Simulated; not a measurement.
## Run report: Al2BAs3, band-structure calculation (part 1 of 2)

The run: band-structure calculation of Al2BAs3 (I-4m2, 6 atoms in the cell). Method and program: DFT, PBE with spin-orbit coupling, plane waves, PAW.

The structure was built on a prototype by a generator; it need not be a known phase. The geometry comes from this level: r2SCAN. Figures and captions count atoms from 1; the log counts them from 0 in places.

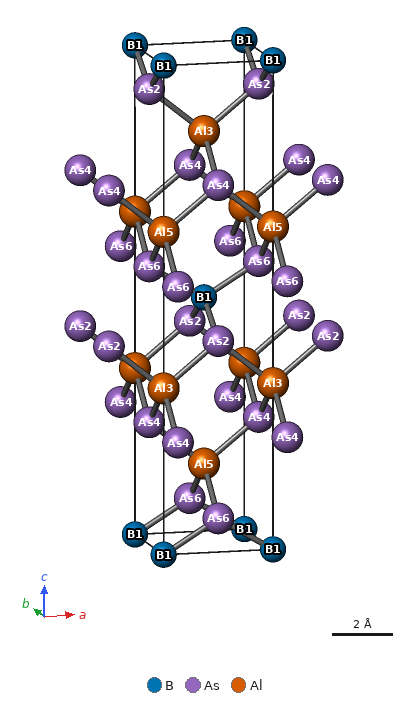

*The structure as given in the input (ball-and-stick view of the cell 2 times as large as that of the calculation, set on its symmetry axes, seen slightly off an axis; bonded neighbours outside the cell are drawn too; atoms are numbered from 1 in the order of the input). An atom can appear more than once, as a periodic image.*

Near neighbours in the periodic cell (some may lie outside the picture): B has 4 As at 2.20 Å; As has 2 Al at 2.42 Å and 2 B at 2.20 Å; Al has 4 As at 2.41 to 2.42 Å; As has 4 Al at 2.41 Å.

**Input**
```yaml
crystal:
  lattice:
    - [-1.8865775641, 1.8865775641, 8.3037466241]
    - [1.8865775641, -1.8865775641, 8.3037466241]
    - [1.8865775641, 1.8865775641, -8.3037466241]
  atoms:
    - { symbol: B, position: [0.0, 0.0, 0.0] }
    - { symbol: As, position: [0.4313071589, 0.9313071589, 0.5] }
    - { symbol: Al, position: [0.3399255404, 0.3399255404, 0.0] }
    - { symbol: As, position: [0.75, 0.25, 0.5] }
    - { symbol: Al, position: [0.6600744596, 0.6600744596, 0.0] }
    - { symbol: As, position: [0.0686928411, 0.5686928411, 0.5] }
kpoints:
  mp_grid: { grid: [10, 10, 10] }
  band_path:
    path:
      - [0.0, 0.0, 0.0]
      - [0.0, 0.0, 0.5]
      - [0.25, 0.25, 0.25]
      - [0.0, 0.5, 0.0]
      - [0.5, 0.5, -0.5]
      - [0.2629044994, 0.7370955006, -0.2629044994]
      - [-0.2629044994, 0.2629044994, 0.2629044994]
      - [-0.0258089988, 0.0258089988, 0.5]
      - [0.5, 0.5, -0.0258089988]
    npoints: 1
hamiltonian:
  xc: pbe
scf:
  occupations: { method: fermi_dirac, width: 0.02 }
  n_extra_bands: 10
magnetization:
  noncollinear: true
  spin_orbit: true
output:
  forces: true
  stress: true
  eigenvalues: true
  write_density: true
  write_potential: true
  elf: true
  volumetric_format: npy
```

Run as:
```bash
dft run input.yaml --threads 4 --pin off --max-ram 6451MiB --backend cpu --events-out ev --progress --plain --runs-dir out
```

**What the program printed**
```
basis.fft_grid_basis auto: the FFT boxes are laid along the combinations [[1, -1, 0], [0, 1, 0], [1, 0, 1]] of the cell's own vectors, 5.336, 8.722 and 3.773 Å long. The dense box has 36×60×27 points. Along the cell's own vectors, as sized, it would have 60×60×60, 3.70 times as many. Of the 8 symmetry operations that the crystal satisfies within crystal.symmetry.tolerance (time reversal apart; of a slab, those that keep its plane) the dense box along the cell's own vectors carries 8, and the one as laid loses 7 of those. basis.fft_grid_basis: typed keeps the cell's own vectors: state it where this run's energies or levels are differenced outside the engine with another run's, or held beside a run that keeps those vectors. Those combinations have planes normal to reciprocal vector 3, as the cell's own vectors have. Each planar average written beside output.write_density, output.write_potential has a row for each plane of the box: 27. The volumetric files lie along those combinations, not along the cell's own vectors: a cube or XSF file states them, and fields.json those of NumPy files.
scf.n_extra_bands = 10 over 54 filled bands (N_el = 54.0): the run solves 64 bands
Engine: dft, aarch64-unknown-linux-gnu
Pseudopotentials: kind: paw_fr
Pseudopotential: B, paw_fr, valence charge 3, recommended cutoff 420 eV (normal), B.paw#standard-fr
Pseudopotential: As, paw_fr, valence charge 15, recommended cutoff 420 eV (normal), As.paw#standard-fr
Pseudopotential: Al, paw_fr, valence charge 3, recommended cutoff 420 eV (normal), Al.paw#standard-fr
Functional definition: PBE
  parameter kappa = 0.804
  parameter beta = 0.06672455060314922
  exchange = pbe_x(kappa = kappa, mu = beta*pi^2/3)
  correlation = pbe_c(beta = beta)
non-collinear run that drives no moment, with spin-orbit: no starting moment large enough to seed its density (crystal.atoms[].spin), no starting occupations that ask for one, no magnetisation constraint and no magnetic field, so the semilocal B_xc is pinned to zero
Crystal: 6 atoms, lattice volume = 118.218 Å³
Basis set: ecut = 420 eV, 2295 PW (Γ), FFT grids on a1−a2, a2, a1+a3, exchange–correlation on 72×120×54 points (8 copies of the dense FFT grid, shifted against one another)
Bands: 64, of which v1, the nominal top of the filled ones, is band 54 counted from 1 (53 counted from 0)
Symmetry: 8 space group operations + 8 with time reversal
Magnetic group: BNS 119.316 (UNI 976), of the structure as read, at distance tolerance 4.9e-5 Å
k-points: 102 of 1000 (time reversal used)
Projection manifold: j_resolved (fully-relativistic pseudo-atomic orbitals)
Non-local potential: B, projectors of the file, l = 0: 2, l = 1: 4, l = 2: 2
Non-local potential: As, projectors of the file, l = 0: 2, l = 1: 4, l = 2: 6, l = 3: 2
Non-local potential: Al, projectors of the file, l = 0: 2, l = 1: 4, l = 2: 2
PAW form: soft (Blöchl's): semilocal exchange-correlation on the pseudo side does not see the compensation charge
PAW one-centre angular grid: B, 110 points (default); XC on 64 Gauss nodes
PAW one-centre angular grid: As, 590 points (default); XC on 64 Gauss nodes
PAW one-centre angular grid: Al, 110 points (default); XC on 64 Gauss nodes
Initial density: superposition of atomic densities (chi_scale 0.1, normalization cell, long waves kept (reshape's long-wave potential 0.16 eV rms))
Initial wavefunctions: pseudopotential atomic-orbital guess
Functional: x = pbe(κ = 0.804, μ = 0.2195149727645171), c = pbe(β = 0.06672455060314922)
SCF iter   1: F=—  HF=-15801.130123 eV  |F-HF|=—  |Δ(HF+E_count)|=         —  Δρ=4.14e-2  dr2=2.38e0  dr2_m=0.00e0 (ungated)  ethr=3.10e-3  |M|=0.00e0 ∫|m|=0.00e0 μB  |m|>n=0.0e0 m-floor=0.0e0 τ_xc=0.0e0  β_m=0.30  ⟨swp⟩=7.1  Hψ=30754  notcnv=0  defer=1
preconditioner: auto → Resta (q_TF=auto, 2.394 Å⁻¹)  ε∞=4.8  [insulator: Δε(μ)=0.915 eV  Ē_g=8.576 eV  σ=0.020 eV  W_gap=1.00  n_scr=26 (ndim 8)  ℏωp=16.7 eV  f_vac=0.000  D(μ)=0.00/eV (n_scr^D=0)  ε∞_Penn≈4.8]
spin=Noncollinear: Resta preconditioning applied to the charge; magnetization (m_x, m_y, m_z) channels mix plain (no charge-response kernel on spin).
SCF iter   2: F=—  HF=-15800.880472 eV  |F-HF|=—  |Δ(HF+E_count)|=   2.50e-1  Δρ=3.09e-2  dr2=1.28e0  dr2_m=0.00e0 (ungated)  ethr=3.10e-3  |M|=0.00e0 ∫|m|=0.00e0 μB  |m|>n=0.0e0 m-floor=0.0e0 τ_xc=0.0e0  β_m=0.65  ⟨swp⟩=2.0  Hψ=7980  notcnv=0  defer=376
SCF iter   3: F=—  HF=-15800.606629 eV  |F-HF|=—  |Δ(HF+E_count)|=   2.74e-1  Δρ=4.38e-3  dr2=3.09e-2  dr2_m=0.00e0 (ungated)  ethr=2.38e-3  |M|=0.00e0 ∫|m|=0.00e0 μB  |m|>n=0.0e0 m-floor=0.0e0 τ_xc=0.0e0  β_m=0.65  ⟨swp⟩=2.7  Hψ=8469  notcnv=0  defer=412
SCF iter   4: F=—  HF=-15800.606109 eV  |F-HF|=—  |Δ(HF+E_count)|=   5.21e-4  Δρ=1.94e-3  dr2=5.46e-3  dr2_m=0.00e0 (ungated)  ethr=5.73e-5  |M|=0.00e0 ∫|m|=0.00e0 μB  |m|>n=0.0e0 m-floor=0.0e0 τ_xc=0.0e0  β_m=0.72  ⟨swp⟩=2.9  Hψ=13106  notcnv=0  defer=396
SCF iter   5: F=—  HF=-15800.609574 eV  |F-HF|=—  |Δ(HF+E_count)|=   3.47e-3  Δρ=7.20e-4  dr2=8.51e-4  dr2_m=0.00e0 (ungated)  ethr=1.01e-5  |M|=0.00e0 ∫|m|=0.00e0 μB  |m|>n=0.0e0 m-floor=0.0e0 τ_xc=0.0e0  β_m=0.81  ⟨swp⟩=2.1  Hψ=11473  notcnv=0  defer=396
SCF iter   6: F=—  HF=-15800.610446 eV  |F-HF|=—  |Δ(HF+E_count)|=   8.72e-4  Δρ=2.72e-4  dr2=1.17e-4  dr2_m=0.00e0 (ungated)  ethr=1.58e-6  |M|=0.00e0 ∫|m|=0.00e0 μB  |m|>n=0.0e0 m-floor=0.0e0 τ_xc=0.0e0  β_m=0.87  ⟨swp⟩=2.0  Hψ=9125  notcnv=0  defer=396
SCF iter   7: F=—  HF=-15800.610590 eV  |F-HF|=—  |Δ(HF+E_count)|=   1.44e-4  Δρ=5.65e-5  dr2=3.49e-6  dr2_m=0.00e0 (ungated)  ethr=2.16e-7  |M|=0.00e0 ∫|m|=0.00e0 μB  |m|>n=0.0e0 m-floor=0.0e0 τ_xc=0.0e0  β_m=0.93  ⟨swp⟩=2.0  Hψ=8700  notcnv=0  defer=396
SCF iter   8: F=—  HF=-15800.610556 eV  |F-HF|=—  |Δ(HF+E_count)|=   3.34e-5  Δρ=9.42e-6  dr2=1.23e-7  dr2_m=0.00e0 (ungated)  ethr=6.46e-9  |M|=0.00e0 ∫|m|=0.00e0 μB  |m|>n=0.0e0 m-floor=0.0e0 τ_xc=0.0e0  β_m=0.97  ⟨swp⟩=2.0  Hψ=8812  notcnv=0  defer=396
SCF iter   9: F=-15800.610556 eV  HF=-15800.610556 eV  |F-HF|=5.65e-9  |Δ(HF+E_count)|=   1.53e-7  Δρ=2.42e-6  dr2=9.51e-9  dr2_m=0.00e0 (ungated)  ethr=1.85e-10  |M|=0.00e0 ∫|m|=0.00e0 μB  |m|>n=0.0e0 m-floor=0.0e0 τ_xc=0.0e0  ⟨swp⟩=15.1  Hψ=40335  notcnv=0
SCF 1 converged in 9 iterations: F = -15800.610556 eV  dr2 = 9.51e-9
  greatest PAW one-centre occupation: 0.999 electrons in one spin orbital (limit 2), on the As atom at site 1 (counted from 0), in its partial waves of l = 2
```

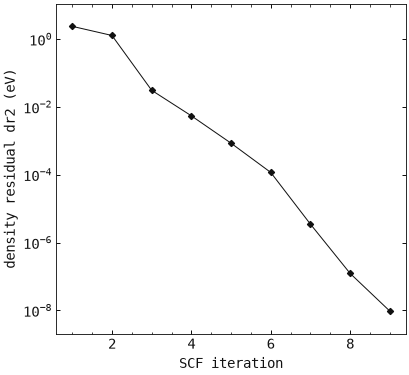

*Convergence of the self-consistent field: density residual dr2 against the SCF iteration.*

The residual falls at every step.

```
NSCF: frozen V_eff on 9 k-points
SCF converged after 9 iterations
Magnetization: |M| = 0.0000 μB,  M = (+0.0000, +0.0000, +0.0000) μB
Absolute magnetization: 0.0000 μB (∫|m|)
  site 0: m = (+0.0000, +0.0000, +0.0000) μB, |m| = 0.0000 μB  (R = 0.91 Å)
  site 1: m = (+0.0000, +0.0000, +0.0000) μB, |m| = 0.0000 μB  (R = 0.91 Å)
  site 2: m = (+0.0000, +0.0000, +0.0000) μB, |m| = 0.0000 μB  (R = 0.99 Å)
  site 3: m = (+0.0000, +0.0000, +0.0000) μB, |m| = 0.0000 μB  (R = 0.99 Å)
  site 4: m = (+0.0000, +0.0000, +0.0000) μB, |m| = 0.0000 μB  (R = 0.99 Å)
  site 5: m = (+0.0000, +0.0000, +0.0000) μB, |m| = 0.0000 μB  (R = 0.91 Å)
Free energy (F): -15800.610556 eV
Harris-Foulkes:  -15800.610556 eV  (|F-HF|=5.65e-9)
Internal energy: -15800.610556 eV  (E = F + TS)
E sigma→0 (E₀):  -15800.610556 eV
Fermi energy:    8.240488 eV
--- Per-component energies (eV) ---
  E_band       = -762.917518
  E_kinetic    = 401.678766
  E_local      = -6125.105937  (includes V_loc(G=0)·N_el)
  E_nonlocal   = -1976.449122
  E_hartree    = 3294.021897
  E_xc         = -348.320276
  E_vxc        = -332.761724  (∫ρ·V_xc dr)
  E_paw        = -6522.431739  (= ΣΔE_a)
  E_vpaw       = 681.673854  (= ΣTr[D̂ρ^β])
  E_aug_tail   = 0.000017  (compensation charges beyond the density's cutoff)
  E_ewald      = -4524.004161
  E_smearing   = -0.000000  (= −TS)
  E_closure    = 0.000000  (closes the sum)
  Σ components = -15800.610556   (vs F -15800.610556, Δ=0.00e0)
--- Forces (eV/Å), atoms counted from 1 ---
  atom   1  B      0.00000000     0.00000000    -0.00000000
  atom   2  As    -0.00000000     0.00000000     0.15409485
  atom   3  Al     0.00000000     0.00000000     0.00145034
  atom   4  As    -0.00000000     0.00000000    -0.00000000
  atom   5  Al     0.00000000     0.00000000    -0.00145034
  atom   6  As    -0.00000000     0.00000000    -0.15409485
  max |Σ_I F_I| component: 2.78e-17 eV/Å
--- Stress (GPa, compression-positive) ---
        1.758958       0.000000      -0.000000
        0.000000       1.758958      -0.000000
       -0.000000       0.000000       2.041272
  P = ⅓ Tr σ = 1.8531 GPa (18.531 kbar)
--- Band table (eV; the first three rows and the last of 102) ---
  k-point 0: bands = ["-27.8744", "-27.8744", "-27.8737", "-27.8737", "-27.8398", "-27.8398", "-27.8398", "-27.8398", "-27.4775", "-27.4775", "-27.4612", "-27.4612", "-27.1553", "-27.1553", "-27.1543", "-27.1543", "-27.1259", "-27.1259", "-27.1229", "-27.1229", "-27.1106", "-27.1106", "-27.1103", "-27.1103", "-26.7501", "-26.7501", "-26.7493", "-26.7493", "-26.7294", "-26.7294", "-5.4101", "-5.4101", "-3.8993", "-3.8993", "-3.4055", "-3.4055", "2.3880", "2.3880", "2.6684", "2.6684", "4.5172", "4.5172", "4.6269", "4.6269", "5.9826", "5.9826", "6.1203", "6.1203", "7.3819", "7.3819", "7.7438", "7.7438", "7.8718", "7.8718", "8.6795", "8.6795", "8.7850", "8.7850", "9.9466", "9.9466", "10.6370", "10.6370", "11.0612", "11.0612"]
  k-point 1: bands = ["-27.8744", "-27.8742", "-27.8739", "-27.8734", "-27.8400", "-27.8399", "-27.8395", "-27.8395", "-27.4775", "-27.4775", "-27.4611", "-27.4610", "-27.1552", "-27.1551", "-27.1544", "-27.1540", "-27.1260", "-27.1257", "-27.1232", "-27.1230", "-27.1106", "-27.1103", "-27.1103", "-27.1098", "-26.7500", "-26.7500", "-26.7494", "-26.7493", "-26.7293", "-26.7292", "-5.2508", "-5.2507", "-3.7863", "-3.7862", "-3.3251", "-3.3250", "2.1856", "2.2314", "2.4742", "2.4919", "4.2125", "4.3098", "4.5119", "4.5133", "5.5583", "5.6401", "5.7670", "5.7721", "6.6561", "6.6777", "6.9931", "7.1059", "7.2749", "7.4070", "9.4843", "9.4938", "9.5273", "9.5483", "10.7422", "10.7423", "10.9092", "10.9145", "11.5455", "11.5752"]
  k-point 2: bands = ["-27.8743", "-27.8740", "-27.8738", "-27.8729", "-27.8401", "-27.8398", "-27.8392", "-27.8391", "-27.4775", "-27.4774", "-27.4609", "-27.4607", "-27.1553", "-27.1549", "-27.1537", "-27.1534", "-27.1259", "-27.1253", "-27.1238", "-27.1235", "-27.1105", "-27.1100", "-27.1098", "-27.1090", "-26.7499", "-26.7498", "-26.7494", "-26.7492", "-26.7290", "-26.7289", "-4.7856", "-4.7854", "-3.4761", "-3.4759", "-3.1257", "-3.1256", "1.6752", "1.7328", "2.1354", "2.1631", "3.6334", "3.7271", "4.1224", "4.1229", "5.0612", "5.0624", "5.1970", "5.2832", "5.5421", "5.5502", "6.1309", "6.2619", "6.5320", "6.6490", "9.9818", "9.9846", "10.9721", "10.9844", "11.0242", "11.0298", "11.3931", "11.4346", "11.9879", "12.0206"]
  k-point 101: bands = ["-27.8744", "-27.8744", "-27.8737", "-27.8737", "-27.8398", "-27.8398", "-27.8398", "-27.8398", "-27.4775", "-27.4775", "-27.4612", "-27.4612", "-27.1553", "-27.1553", "-27.1543", "-27.1543", "-27.1259", "-27.1259", "-27.1229", "-27.1229", "-27.1106", "-27.1106", "-27.1103", "-27.1103", "-26.7501", "-26.7501", "-26.7493", "-26.7493", "-26.7294", "-26.7294", "-5.2693", "-5.2693", "-4.4856", "-4.4856", "-2.7592", "-2.7592", "1.0932", "1.0932", "4.4547", "4.4547", "4.5690", "4.5690", "4.8954", "4.8954", "5.5227", "5.5227", "6.3894", "6.3894", "6.5204", "6.5204", "7.1479", "7.1479", "7.2796", "7.2796", "8.6242", "8.6242", "9.0549", "9.0549", "10.0770", "10.0770", "10.9417", "10.9417", "11.8674", "11.8674"]
```

Time and hardware: the run behind this (6 atoms in its input) took 92 s of wall time on 4 threads of Arm Neoverse V1, with a peak memory of 1.7 GiB. The host was shared, so the time is rough. The program was a development build.
